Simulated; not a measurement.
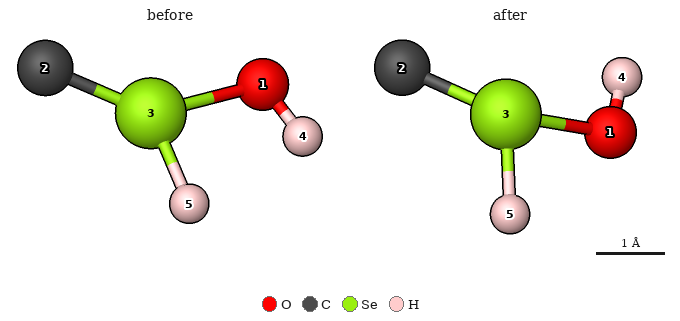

The structure of CH$_{2}$OSe before (left) and after (right) a relaxation, at one scale.

The picture is a ball-and-stick view, seen at a tilt.

Method: RKS PBE0-D4/def2-TZVP. Settings: force threshold 0.005 eV/Å; at most 200 steps.

Question: Describe what moved and what it gained.

Answer: The energy falls by 0.324 eV in 22 accepted moves (25 points after the start). Largest force component: 0.94 eV/Å at the start, 0.0034 eV/Å at the end. The line search rejected the trial steps at points 10, 15, 19 of the run, counted from 0. The largest move after the best rigid fit is that of H4, 1.01 Å. Largest moves by element: H 1.01 Å, O 0.76 Å, Se 0.44 Å, C 0.40 Å. Among the contacts that change: O1–Se3 1.930 → 1.868 Å, Se3–H5 1.538 → 1.488 Å, C2–Se3 1.711 → 1.732 Å, O1–H4 0.984 → 0.966 Å. Among the angles between lasting bonds that change: C2–Se3–H5 128.6° → 117.9°, O1–Se3–C2 139.5° → 130.3°, O1–Se3–H5 92.0° → 84.8°.

Cost: the PBE0-D4/def2-TZVP run behind this (5 atoms in its input) needed 51 s (wall time) on 2 threads of Arm Neoverse V2. Command: `dft run in.yaml --threads 2 --pin off --events-out ev --progress --plain --max-ram 4352MiB`. The host was shared, so the time is rough. The program was a development build.
